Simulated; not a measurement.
# A thicker film of AlP (110) from five thinner ones

In a field along its normal an insulating film takes a dipole p. Written as a length, p/(ε₀AE), it should grow by 1 − 1/ε for each ångström added.

Set-up. Plane waves with PAW datasets (the program's set soft_2), PBEsol; zincblende films relaxed at a bulk in-plane lattice constant near the measured one, then held in weak fields of both signs with a dipole correction (A is the cell's area, E the outer field).

| run | distance between the outer atoms (Å) | p/(ε₀AE) (Å) |
| --- | --- | --- |
| 5 units | 8.113 | 9.328 |
| 6 units | 10.070 | 11.059 |
| 8 units | 13.939 | 14.458 |
| 9 units | 15.871 | 16.158 |
| 12 units | 21.683 | 21.270 |
| 16 units | 29.429 | ? |

**Question.** What value belongs in the row marked “?”, and how far can the other rows tell?

A least-squares line through the 5 rows shown has slope 0.8798 and intercept 2.1944; no row lies more than 0.005 Å off it. That slope means ε = 1/(1 − 0.8798) = 8.32. At 29.429 it gives 0.8798 × 29.429 + 2.1944 = 28.086 Å, beyond the rows fitted. Rounding and scatter of the rows alone allow about ±0.011 Å there.

The run itself gives 28.085 Å: a miss of −0.001 Å, or 0.0 % of the value. The length is met to within 1 %, though ε is more sensitive than the length: the two thickest films give ε = 8.32.

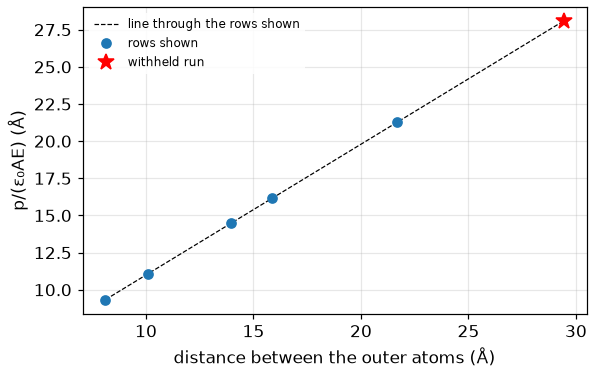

The fit and the withheld run.

Caveats: This is the electronic response alone. A unit is one step of the cut along the normal (a plane, a pair of planes or a cell), and the layers relax along it, away from their bulk spacing where the functional's lattice constant differs from the one held.

Measured cost of this study's runs, whether or not they are used above (PBEsol, AlP, k-mesh 8×6×1, cutoff 420 eV), all on 4 threads of Arm Neoverse V1, shared host:

| run | atoms | runs | wall time |
| --- | --- | --- | --- |
| relaxation of atoms | 10 | 3 | 26 to 53 s each |
| SCF | 10 | 3 | 13 to 14 s each |
| relaxation of atoms | 12 | 1 | 73 s |
| SCF | 12 | 3 | 17 to 20 s each |
| relaxation of atoms | 16 | 3 | 61 s to 2.1 min each |
| SCF | 16 | 3 | 28 to 33 s each |
| relaxation of atoms | 18 | 1 | 2.6 min |
| SCF | 18 | 3 | 38 to 42 s each |
| relaxation of atoms | 24 | 3 | 2.2 to 4.4 min each |
| SCF | 24 | 3 | 64 to 74 s each |
| relaxation of atoms | 32 | 1 | 7.6 min |
| SCF and DOS | 32 | 1 | 2 min |
| SCF | 32 | 2 | 2.1 min each |
